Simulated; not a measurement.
Si$_{4}$H$_{10}$: molecular dynamics (part 1 of 4)

- system: Si$_{4}$H$_{10}$
- method: RKS B3LYP-D4/6-31G*

It belongs to a series of runs on one base structure; here: dynamics from the last frame of an earlier run. Figures and captions count atoms from 1; the log counts them from 0 in places.

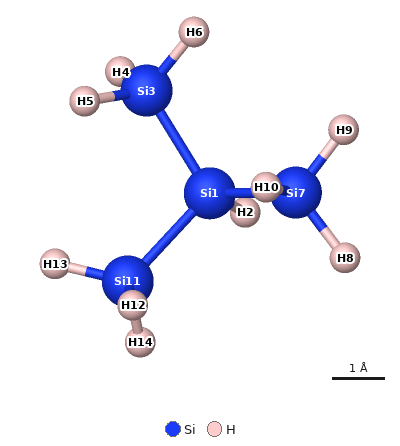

The starting structure (ball-and-stick view, seen at a tilt; atoms are numbered from 1 in the order of the input). Bond lengths as drawn: H–Si 1.47 to 1.61 Å and Si–Si 2.32 to 2.40 Å.

## The input
```yaml
crystal:
  periodic: [false, false, false]
  atoms:
    - { symbol: Si, position_ang: [0.020085, -0.035164, 0.036643] }
    - { symbol: H, position_ang: [-0.058777, -0.251219, 1.568717] }
    - { symbol: Si, position_ang: [2.21907, 0.019597, -0.823767] }
    - { symbol: H, position_ang: [3.218743, -0.727641, -0.039351] }
    - { symbol: H, position_ang: [2.10727, -0.578155, -2.311721] }
    - { symbol: H, position_ang: [2.674005, 1.499801, -0.868782] }
    - { symbol: Si, position_ang: [-1.183983, 1.905074, -0.389111] }
    - { symbol: H, position_ang: [-2.659243, 2.017535, 0.222064] }
    - { symbol: H, position_ang: [-0.51671, 3.271268, -0.11615] }
    - { symbol: H, position_ang: [-1.382667, 2.076794, -1.849704] }
    - { symbol: Si, position_ang: [-1.026742, -1.935697, -0.993934] }
    - { symbol: H, position_ang: [-1.990595, -1.510413, -2.075174] }
    - { symbol: H, position_ang: [-0.154371, -2.894921, -1.68915] }
    - { symbol: H, position_ang: [-1.774034, -2.748763, 0.087483] }
basis:
  gaussian: { orbitals: "6-31G*" }
hamiltonian:
  xc: b3lyp
  dispersion: d4
md:
  timestep: 0.25
  n_steps: 150
  ensemble: nvt_langevin
  temperature: 1500.0
  initial_velocities: maxwell_boltzmann
  seed: 885922
  friction: 0.05
```

Run on 2 threads of Arm Neoverse V2, 24 GiB of memory available, shared host.

Launched with:
```bash
dft run input.yaml --threads 2 --pin off --max-ram 3072MiB --backend cpu --events-out ev --progress --plain --runs-dir out
```

## Log
```
Engine: dft, aarch64-unknown-linux-gnu
Functional definition: B3LYP
  parameter a0 = 0.2
  parameter ax = 0.72
  parameter ac = 0.81
  exchange = (1 - a0 - ax)*slater_x + ax*b88_x + a0*exact_x
  correlation = (1 - ac)*vwn_rpa_c + ac*lyp_c
1041 factors; integrals over basis functions are off by at most 7.6e-4 eV
mean field evaluation 1: about -31672.4212 eV, gradient 1.2e1 eV
mean field evaluation 2: about -31672.9687 eV, gradient 4.4e0 eV
mean field evaluation 4: about -31673.0483 eV, gradient 3.3e-1 eV
mean field evaluation 8: about -31673.0606 eV, gradient 2.5e-2 eV
mean field -31673.06060313 eV, -1163.9635083934 hartree, gradient 4.0e-5 eV, S^2 0.000000; 0 other end points of the search recorded, 0 dependent functions left out
the calculation of the forces begins
reference -31673.06092767 eV, -1163.9635203202 hartree; 33, 33 occupied and 63, 63 virtual orbitals, 1041 factors
md step     0: t =     0.00 fs  T =  1392.9 K  F+E_penalty+E_count = -31673.64907851 eV  E_kin = 2.520570 eV  (24 SCF iters)
these checks for a lower state are left out or cut short: starts, cluster_reference, orbital_swaps, neighbouring_geometries, increment
1041 factors; integrals over basis functions are off by at most 7.4e-4 eV
mean field evaluation 16: about -31673.0574 eV, gradient 6.7e-1 eV
mean field -31673.07177197 eV, -1163.9639188409 hartree, gradient 1.9e-5 eV, S^2 0.000000; 0 other end points of the search recorded, 0 dependent functions left out
the calculation of the forces begins
reference -31673.07209677 eV, -1163.9639307769 hartree; 33, 33 occupied and 63, 63 virtual orbitals, 1041 factors
md step     1: t =     0.25 fs  T =  1310.2 K  F+E_penalty+E_count = -31673.66085381 eV  E_kin = 2.371080 eV  (27 SCF iters, 3 dispersion substeps)
[... from here on the SCF iterations and repeated set-up lines of each step are left out, up to the last step ...]
md step     2: t =     0.50 fs  T =  1406.2 K  F+E_penalty+E_count = -31673.66506553 eV  E_kin = 2.544750 eV  (26 SCF iters, 3 dispersion substeps)
md step     3: t =     0.75 fs  T =  1325.5 K  F+E_penalty+E_count = -31673.66055005 eV  E_kin = 2.398714 eV  (27 SCF iters, 3 dispersion substeps)
md step     4: t =     1.00 fs  T =  1417.9 K  F+E_penalty+E_count = -31673.64833738 eV  E_kin = 2.565975 eV  (27 SCF iters, 3 dispersion substeps)
md step     5: t =     1.25 fs  T =  1399.0 K  F+E_penalty+E_count = -31673.63106578 eV  E_kin = 2.531641 eV  (26 SCF iters, 3 dispersion substeps)
md step     6: t =     1.50 fs  T =  1400.8 K  F+E_penalty+E_count = -31673.60885382 eV  E_kin = 2.534859 eV  (27 SCF iters, 3 dispersion substeps)
md step     7: t =     1.75 fs  T =  1312.0 K  F+E_penalty+E_count = -31673.58051677 eV  E_kin = 2.374309 eV  (22 SCF iters, 3 dispersion substeps)
md step     8: t =     2.00 fs  T =  1366.4 K  F+E_penalty+E_count = -31673.54541657 eV  E_kin = 2.472613 eV  (22 SCF iters, 3 dispersion substeps)
md step     9: t =     2.25 fs  T =  1235.1 K  F+E_penalty+E_count = -31673.50904086 eV  E_kin = 2.235000 eV  (22 SCF iters, 3 dispersion substeps)
md step    10: t =     2.50 fs  T =  1295.5 K  F+E_penalty+E_count = -31673.47038807 eV  E_kin = 2.344422 eV  (22 SCF iters, 3 dispersion substeps)
md step    11: t =     2.75 fs  T =  1172.6 K  F+E_penalty+E_count = -31673.42860258 eV  E_kin = 2.121951 eV  (22 SCF iters, 3 dispersion substeps)
md step    12: t =     3.00 fs  T =  1125.3 K  F+E_penalty+E_count = -31673.38149368 eV  E_kin = 2.036440 eV  (22 SCF iters, 3 dispersion substeps)
md step    13: t =     3.25 fs  T =  1161.6 K  F+E_penalty+E_count = -31673.32816510 eV  E_kin = 2.102006 eV  (22 SCF iters, 3 dispersion substeps)
md step    14: t =     3.50 fs  T =  1110.8 K  F+E_penalty+E_count = -31673.27802758 eV  E_kin = 2.010229 eV  (22 SCF iters, 3 dispersion substeps)
md step    15: t =     3.75 fs  T =  1091.0 K  F+E_penalty+E_count = -31673.23333980 eV  E_kin = 1.974273 eV  (22 SCF iters, 3 dispersion substeps)
md step    16: t =     4.00 fs  T =  1129.3 K  F+E_penalty+E_count = -31673.19421566 eV  E_kin = 2.043546 eV  (22 SCF iters, 3 dispersion substeps)
md step    17: t =     4.25 fs  T =  1179.1 K  F+E_penalty+E_count = -31673.15991209 eV  E_kin = 2.133821 eV  (22 SCF iters, 3 dispersion substeps)
md step    18: t =     4.50 fs  T =  1183.2 K  F+E_penalty+E_count = -31673.13348143 eV  E_kin = 2.141251 eV  (21 SCF iters, 3 dispersion substeps)
md step    19: t =     4.75 fs  T =  1106.6 K  F+E_penalty+E_count = -31673.12296944 eV  E_kin = 2.002633 eV  (22 SCF iters, 3 dispersion substeps)
md step    20: t =     5.00 fs  T =  1151.7 K  F+E_penalty+E_count = -31673.12150092 eV  E_kin = 2.084185 eV  (24 SCF iters, 3 dispersion substeps)
md step    21: t =     5.25 fs  T =  1259.1 K  F+E_penalty+E_count = -31673.12273990 eV  E_kin = 2.278505 eV  (22 SCF iters, 3 dispersion substeps)
md step    22: t =     5.50 fs  T =  1180.0 K  F+E_penalty+E_count = -31673.12276186 eV  E_kin = 2.135447 eV  (22 SCF iters, 3 dispersion substeps)
md step    23: t =     5.75 fs  T =  1121.0 K  F+E_penalty+E_count = -31673.11558034 eV  E_kin = 2.028523 eV  (22 SCF iters, 3 dispersion substeps)
md step    24: t =     6.00 fs  T =  1073.9 K  F+E_penalty+E_count = -31673.10748389 eV  E_kin = 1.943462 eV  (22 SCF iters, 3 dispersion substeps)
md step    25: t =     6.25 fs  T =  1100.2 K  F+E_penalty+E_count = -31673.09895722 eV  E_kin = 1.990936 eV  (22 SCF iters, 3 dispersion substeps)
md step    26: t =     6.50 fs  T =  1045.5 K  F+E_penalty+E_count = -31673.08517965 eV  E_kin = 1.892011 eV  (22 SCF iters, 3 dispersion substeps)
md step    27: t =     6.75 fs  T =  1016.9 K  F+E_penalty+E_count = -31673.07121777 eV  E_kin = 1.840235 eV  (22 SCF iters, 3 dispersion substeps)
md step    28: t =     7.00 fs  T =   979.8 K  F+E_penalty+E_count = -31673.05714068 eV  E_kin = 1.773086 eV  (22 SCF iters, 3 dispersion substeps)
md step    29: t =     7.25 fs  T =   956.1 K  F+E_penalty+E_count = -31673.04079632 eV  E_kin = 1.730165 eV  (22 SCF iters, 3 dispersion substeps)
md step    30: t =     7.50 fs  T =   964.6 K  F+E_penalty+E_count = -31673.02191004 eV  E_kin = 1.745489 eV  (22 SCF iters, 3 dispersion substeps)
md step    31: t =     7.75 fs  T =   943.8 K  F+E_penalty+E_count = -31673.00084815 eV  E_kin = 1.708023 eV  (22 SCF iters, 3 dispersion substeps)
md step    32: t =     8.00 fs  T =   873.8 K  F+E_penalty+E_count = -31672.97669616 eV  E_kin = 1.581333 eV  (22 SCF iters, 3 dispersion substeps)
md step    33: t =     8.25 fs  T =   883.7 K  F+E_penalty+E_count = -31672.94963168 eV  E_kin = 1.599258 eV  (22 SCF iters, 3 dispersion substeps)
md step    34: t =     8.50 fs  T =   932.5 K  F+E_penalty+E_count = -31672.91923743 eV  E_kin = 1.687522 eV  (22 SCF iters, 3 dispersion substeps)
md step    35: t =     8.75 fs  T =   913.5 K  F+E_penalty+E_count = -31672.88423368 eV  E_kin = 1.653186 eV  (22 SCF iters, 3 dispersion substeps)
md step    36: t =     9.00 fs  T =   830.2 K  F+E_penalty+E_count = -31672.84449017 eV  E_kin = 1.502425 eV  (22 SCF iters, 3 dispersion substeps)
md step    37: t =     9.25 fs  T =   819.0 K  F+E_penalty+E_count = -31672.80428290 eV  E_kin = 1.482023 eV  (22 SCF iters, 3 dispersion substeps)
md step    38: t =     9.50 fs  T =   812.7 K  F+E_penalty+E_count = -31672.77327172 eV  E_kin = 1.470777 eV  (22 SCF iters, 3 dispersion substeps)
md step    39: t =     9.75 fs  T =   775.3 K  F+E_penalty+E_count = -31672.75140636 eV  E_kin = 1.402994 eV  (22 SCF iters, 3 dispersion substeps)
md step    40: t =    10.00 fs  T =   748.0 K  F+E_penalty+E_count = -31672.73163200 eV  E_kin = 1.353541 eV  (22 SCF iters, 3 dispersion substeps)
md step    41: t =    10.25 fs  T =   725.3 K  F+E_penalty+E_count = -31672.71659255 eV  E_kin = 1.312466 eV  (22 SCF iters, 3 dispersion substeps)
md step    42: t =    10.50 fs  T =   712.1 K  F+E_penalty+E_count = -31672.70491686 eV  E_kin = 1.288657 eV  (25 SCF iters, 3 dispersion substeps)
md step    43: t =    10.75 fs  T =   718.4 K  F+E_penalty+E_count = -31672.68986197 eV  E_kin = 1.300011 eV  (22 SCF iters, 3 dispersion substeps)
md step    44: t =    11.00 fs  T =   736.8 K  F+E_penalty+E_count = -31672.67896635 eV  E_kin = 1.333308 eV  (22 SCF iters, 3 dispersion substeps)
md step    45: t =    11.25 fs  T =   682.9 K  F+E_penalty+E_count = -31672.67822429 eV  E_kin = 1.235721 eV  (22 SCF iters, 3 dispersion substeps)
md step    46: t =    11.50 fs  T =   700.8 K  F+E_penalty+E_count = -31672.68352549 eV  E_kin = 1.268183 eV  (22 SCF iters, 3 dispersion substeps)
md step    47: t =    11.75 fs  T =   694.2 K  F+E_penalty+E_count = -31672.69574354 eV  E_kin = 1.256328 eV  (22 SCF iters, 3 dispersion substeps)
md step    48: t =    12.00 fs  T =   758.6 K  F+E_penalty+E_count = -31672.71394117 eV  E_kin = 1.372837 eV  (22 SCF iters, 3 dispersion substeps)
md step    49: t =    12.25 fs  T =   770.0 K  F+E_penalty+E_count = -31672.73577168 eV  E_kin = 1.393468 eV  (22 SCF iters, 3 dispersion substeps)
md step    50: t =    12.50 fs  T =   786.1 K  F+E_penalty+E_count = -31672.76066090 eV  E_kin = 1.422630 eV  (22 SCF iters, 3 dispersion substeps)
md step    51: t =    12.75 fs  T =   819.1 K  F+E_penalty+E_count = -31672.78429356 eV  E_kin = 1.482278 eV  (22 SCF iters, 3 dispersion substeps)
md step    52: t =    13.00 fs  T =   799.9 K  F+E_penalty+E_count = -31672.80606368 eV  E_kin = 1.447551 eV  (22 SCF iters, 3 dispersion substeps)
md step    53: t =    13.25 fs  T =   820.6 K  F+E_penalty+E_count = -31672.82404418 eV  E_kin = 1.485006 eV  (22 SCF iters, 3 dispersion substeps)
md step    54: t =    13.50 fs  T =   792.2 K  F+E_penalty+E_count = -31672.83662979 eV  E_kin = 1.433514 eV  (22 SCF iters, 3 dispersion substeps)
md step    55: t =    13.75 fs  T =   855.4 K  F+E_penalty+E_count = -31672.84558228 eV  E_kin = 1.547904 eV  (22 SCF iters, 3 dispersion substeps)
md step    56: t =    14.00 fs  T =   870.9 K  F+E_penalty+E_count = -31672.85389737 eV  E_kin = 1.575973 eV  (22 SCF iters, 3 dispersion substeps)
md step    57: t =    14.25 fs  T =   928.9 K  F+E_penalty+E_count = -31672.86292378 eV  E_kin = 1.680887 eV  (21 SCF iters, 3 dispersion substeps)
md step    58: t =    14.50 fs  T =   945.4 K  F+E_penalty+E_count = -31672.86674477 eV  E_kin = 1.710744 eV  (22 SCF iters, 3 dispersion substeps)
md step    59: t =    14.75 fs  T =  1003.4 K  F+E_penalty+E_count = -31672.85984758 eV  E_kin = 1.815831 eV  (22 SCF iters, 3 dispersion substeps)
md step    60: t =    15.00 fs  T =   944.4 K  F+E_penalty+E_count = -31672.84224366 eV  E_kin = 1.709108 eV  (22 SCF iters, 3 dispersion substeps)
md step    61: t =    15.25 fs  T =   905.2 K  F+E_penalty+E_count = -31672.81749904 eV  E_kin = 1.638144 eV  (22 SCF iters, 3 dispersion substeps)
md step    62: t =    15.50 fs  T =   915.1 K  F+E_penalty+E_count = -31672.78988850 eV  E_kin = 1.656025 eV  (22 SCF iters, 3 dispersion substeps)
md step    63: t =    15.75 fs  T =   976.9 K  F+E_penalty+E_count = -31672.76010538 eV  E_kin = 1.767856 eV  (22 SCF iters, 3 dispersion substeps)
md step    64: t =    16.00 fs  T =   971.2 K  F+E_penalty+E_count = -31672.73108312 eV  E_kin = 1.757557 eV  (22 SCF iters, 3 dispersion substeps)
md step    65: t =    16.25 fs  T =  1039.8 K  F+E_penalty+E_count = -31672.70456636 eV  E_kin = 1.881708 eV  (25 SCF iters, 3 dispersion substeps)
md step    66: t =    16.50 fs  T =   947.1 K  F+E_penalty+E_count = -31672.68397619 eV  E_kin = 1.713956 eV  (22 SCF iters, 3 dispersion substeps)
md step    67: t =    16.75 fs  T =   952.4 K  F+E_penalty+E_count = -31672.67679400 eV  E_kin = 1.723492 eV  (22 SCF iters, 3 dispersion substeps)
md step    68: t =    17.00 fs  T =   944.8 K  F+E_penalty+E_count = -31672.67823800 eV  E_kin = 1.709751 eV  (22 SCF iters, 3 dispersion substeps)
md step    69: t =    17.25 fs  T =   957.3 K  F+E_penalty+E_count = -31672.68348619 eV  E_kin = 1.732286 eV  (22 SCF iters, 3 dispersion substeps)
md step    70: t =    17.50 fs  T =  1028.6 K  F+E_penalty+E_count = -31672.68931002 eV  E_kin = 1.861342 eV  (22 SCF iters, 3 dispersion substeps)
md step    71: t =    17.75 fs  T =  1090.0 K  F+E_penalty+E_count = -31672.69661220 eV  E_kin = 1.972460 eV  (22 SCF iters, 3 dispersion substeps)
md step    72: t =    18.00 fs  T =  1161.8 K  F+E_penalty+E_count = -31672.70880992 eV  E_kin = 2.102427 eV  (22 SCF iters, 3 dispersion substeps)
md step    73: t =    18.25 fs  T =  1328.2 K  F+E_penalty+E_count = -31672.71981668 eV  E_kin = 2.403487 eV  (22 SCF iters, 3 dispersion substeps)
md step    74: t =    18.50 fs  T =  1385.0 K  F+E_penalty+E_count = -31672.72848453 eV  E_kin = 2.506372 eV  (22 SCF iters, 3 dispersion substeps)
md step    75: t =    18.75 fs  T =  1442.7 K  F+E_penalty+E_count = -31672.72982867 eV  E_kin = 2.610842 eV  (23 SCF iters, 3 dispersion substeps)
md step    76: t =    19.00 fs  T =  1462.5 K  F+E_penalty+E_count = -31672.72070902 eV  E_kin = 2.646642 eV  (23 SCF iters, 3 dispersion substeps)
md step    77: t =    19.25 fs  T =  1416.7 K  F+E_penalty+E_count = -31672.70185098 eV  E_kin = 2.563738 eV  (23 SCF iters, 3 dispersion substeps)
md step    78: t =    19.50 fs  T =  1492.1 K  F+E_penalty+E_count = -31672.67476598 eV  E_kin = 2.700096 eV  (23 SCF iters, 3 dispersion substeps)
md step    79: t =    19.75 fs  T =  1437.8 K  F+E_penalty+E_count = -31672.64701187 eV  E_kin = 2.601851 eV  (23 SCF iters, 3 dispersion substeps)
md step    80: t =    20.00 fs  T =  1466.3 K  F+E_penalty+E_count = -31672.62256765 eV  E_kin = 2.653483 eV  (22 SCF iters, 3 dispersion substeps)
md step    81: t =    20.25 fs  T =  1444.9 K  F+E_penalty+E_count = -31672.60370948 eV  E_kin = 2.614822 eV  (22 SCF iters, 3 dispersion substeps)
md step    82: t =    20.50 fs  T =  1494.2 K  F+E_penalty+E_count = -31672.58983401 eV  E_kin = 2.704038 eV  (22 SCF iters, 3 dispersion substeps)
md step    83: t =    20.75 fs  T =  1533.2 K  F+E_penalty+E_count = -31672.57659035 eV  E_kin = 2.774451 eV  (22 SCF iters, 3 dispersion substeps)
md step    84: t =    21.00 fs  T =  1490.3 K  F+E_penalty+E_count = -31672.56809405 eV  E_kin = 2.696976 eV  (22 SCF iters, 3 dispersion substeps)
md step    85: t =    21.25 fs  T =  1603.1 K  F+E_penalty+E_count = -31672.56138967 eV  E_kin = 2.900970 eV  (27 SCF iters, 3 dispersion substeps)
md step    86: t =    21.50 fs  T =  1613.8 K  F+E_penalty+E_count = -31672.55507196 eV  E_kin = 2.920476 eV  (27 SCF iters, 3 dispersion substeps)
md step    87: t =    21.75 fs  T =  1535.4 K  F+E_penalty+E_count = -31672.55748190 eV  E_kin = 2.778557 eV  (25 SCF iters, 3 dispersion substeps)
md step    88: t =    22.00 fs  T =  1477.5 K  F+E_penalty+E_count = -31672.56467500 eV  E_kin = 2.673696 eV  (27 SCF iters, 3 dispersion substeps)
md step    89: t =    22.25 fs  T =  1581.6 K  F+E_penalty+E_count = -31672.57498412 eV  E_kin = 2.862073 eV  (27 SCF iters, 3 dispersion substeps)
md step    90: t =    22.50 fs  T =  1630.3 K  F+E_penalty+E_count = -31672.58976409 eV  E_kin = 2.950293 eV  (27 SCF iters, 3 dispersion substeps)
md step    91: t =    22.75 fs  T =  1633.1 K  F+E_penalty+E_count = -31672.60594722 eV  E_kin = 2.955257 eV  (27 SCF iters, 3 dispersion substeps)
md step    92: t =    23.00 fs  T =  1664.8 K  F+E_penalty+E_count = -31672.61753542 eV  E_kin = 3.012608 eV  (27 SCF iters, 3 dispersion substeps)
md step    93: t =    23.25 fs  T =  1673.6 K  F+E_penalty+E_count = -31672.62221799 eV  E_kin = 3.028695 eV  (27 SCF iters, 3 dispersion substeps)
md step    94: t =    23.50 fs  T =  1710.3 K  F+E_penalty+E_count = -31672.61907385 eV  E_kin = 3.094975 eV  (27 SCF iters, 3 dispersion substeps)
md step    95: t =    23.75 fs  T =  1689.8 K  F+E_penalty+E_count = -31672.60151931 eV  E_kin = 3.057873 eV  (27 SCF iters, 3 dispersion substeps)
md step    96: t =    24.00 fs  T =  1679.7 K  F+E_penalty+E_count = -31672.57201505 eV  E_kin = 3.039669 eV  (27 SCF iters, 3 dispersion substeps)
md step    97: t =    24.25 fs  T =  1683.5 K  F+E_penalty+E_count = -31672.53432924 eV  E_kin = 3.046495 eV  (27 SCF iters, 3 dispersion substeps)
md step    98: t =    24.50 fs  T =  1651.0 K  F+E_penalty+E_count = -31672.49521936 eV  E_kin = 2.987678 eV  (27 SCF iters, 3 dispersion substeps)
md step    99: t =    24.75 fs  T =  1605.6 K  F+E_penalty+E_count = -31672.46082412 eV  E_kin = 2.905524 eV  (27 SCF iters, 3 dispersion substeps)
md step   100: t =    25.00 fs  T =  1588.7 K  F+E_penalty+E_count = -31672.42400473 eV  E_kin = 2.875052 eV  (27 SCF iters, 3 dispersion substeps)
md step   101: t =    25.25 fs  T =  1429.9 K  F+E_penalty+E_count = -31672.38989387 eV  E_kin = 2.587529 eV  (27 SCF iters, 3 dispersion substeps)
md step   102: t =    25.50 fs  T =  1497.1 K  F+E_penalty+E_count = -31672.36402711 eV  E_kin = 2.709135 eV  (27 SCF iters, 3 dispersion substeps)
md step   103: t =    25.75 fs  T =  1382.3 K  F+E_penalty+E_count = -31672.34556536 eV  E_kin = 2.501468 eV  (27 SCF iters, 3 dispersion substeps)
md step   104: t =    26.00 fs  T =  1331.1 K  F+E_penalty+E_count = -31672.33162375 eV  E_kin = 2.408750 eV  (22 SCF iters, 3 dispersion substeps)
md step   105: t =    26.25 fs  T =  1364.7 K  F+E_penalty+E_count = -31672.31955781 eV  E_kin = 2.469696 eV  (27 SCF iters, 3 dispersion substeps)
md step   106: t =    26.50 fs  T =  1345.5 K  F+E_penalty+E_count = -31672.31487738 eV  E_kin = 2.434870 eV  (25 SCF iters, 3 dispersion substeps)
md step   107: t =    26.75 fs  T =  1306.5 K  F+E_penalty+E_count = -31672.31548260 eV  E_kin = 2.364222 eV  (27 SCF iters, 3 dispersion substeps)
md step   108: t =    27.00 fs  T =  1247.4 K  F+E_penalty+E_count = -31672.32112766 eV  E_kin = 2.257357 eV  (27 SCF iters, 3 dispersion substeps)
md step   109: t =    27.25 fs  T =  1314.0 K  F+E_penalty+E_count = -31672.33269934 eV  E_kin = 2.377866 eV  (27 SCF iters, 3 dispersion substeps)
md step   110: t =    27.50 fs  T =  1196.0 K  F+E_penalty+E_count = -31672.34461755 eV  E_kin = 2.164258 eV  (27 SCF iters, 3 dispersion substeps)
md step   111: t =    27.75 fs  T =  1088.8 K  F+E_penalty+E_count = -31672.36251078 eV  E_kin = 1.970355 eV  (27 SCF iters, 3 dispersion substeps)
md step   112: t =    28.00 fs  T =  1053.8 K  F+E_penalty+E_count = -31672.38590485 eV  E_kin = 1.906928 eV  (27 SCF iters, 3 dispersion substeps)
md step   113: t =    28.25 fs  T =  1063.5 K  F+E_penalty+E_count = -31672.40372483 eV  E_kin = 1.924519 eV  (27 SCF iters, 3 dispersion substeps)
md step   114: t =    28.50 fs  T =  1087.6 K  F+E_penalty+E_count = -31672.41179770 eV  E_kin = 1.968252 eV  (27 SCF iters, 3 dispersion substeps)
md step   115: t =    28.75 fs  T =   995.6 K  F+E_penalty+E_count = -31672.40769122 eV  E_kin = 1.801608 eV  (27 SCF iters, 3 dispersion substeps)
md step   116: t =    29.00 fs  T =   988.1 K  F+E_penalty+E_count = -31672.39254290 eV  E_kin = 1.788107 eV  (27 SCF iters, 3 dispersion substeps)
md step   117: t =    29.25 fs  T =   990.8 K  F+E_penalty+E_count = -31672.37574813 eV  E_kin = 1.792983 eV  (26 SCF iters, 3 dispersion substeps)
md step   118: t =    29.50 fs  T =  1120.1 K  F+E_penalty+E_count = -31672.36385737 eV  E_kin = 2.026954 eV  (27 SCF iters, 3 dispersion substeps)
md step   119: t =    29.75 fs  T =  1155.6 K  F+E_penalty+E_count = -31672.35087338 eV  E_kin = 2.091202 eV  (27 SCF iters, 3 dispersion substeps)
md step   120: t =    30.00 fs  T =  1088.1 K  F+E_penalty+E_count = -31672.33496405 eV  E_kin = 1.969035 eV  (27 SCF iters, 3 dispersion substeps)
md step   121: t =    30.25 fs  T =  1056.7 K  F+E_penalty+E_count = -31672.32364438 eV  E_kin = 1.912258 eV  (22 SCF iters, 3 dispersion substeps)
md step   122: t =    30.50 fs  T =  1103.3 K  F+E_penalty+E_count = -31672.32572662 eV  E_kin = 1.996557 eV  (22 SCF iters, 3 dispersion substeps)
md step   123: t =    30.75 fs  T =  1133.0 K  F+E_penalty+E_count = -31672.33926567 eV  E_kin = 2.050274 eV  (22 SCF iters, 3 dispersion substeps)
md step   124: t =    31.00 fs  T =  1179.6 K  F+E_penalty+E_count = -31672.35813224 eV  E_kin = 2.134565 eV  (22 SCF iters, 3 dispersion substeps)
md step   125: t =    31.25 fs  T =  1300.7 K  F+E_penalty+E_count = -31672.38317518 eV  E_kin = 2.353787 eV  (22 SCF iters, 3 dispersion substeps)
```

Timing: the B3LYP-D4/6-31G* dynamics run behind this (14 atoms in its input) needed 7.5 min (wall time) on 2 threads of Arm Neoverse V2. The machine was shared with other jobs. The program was a development build.
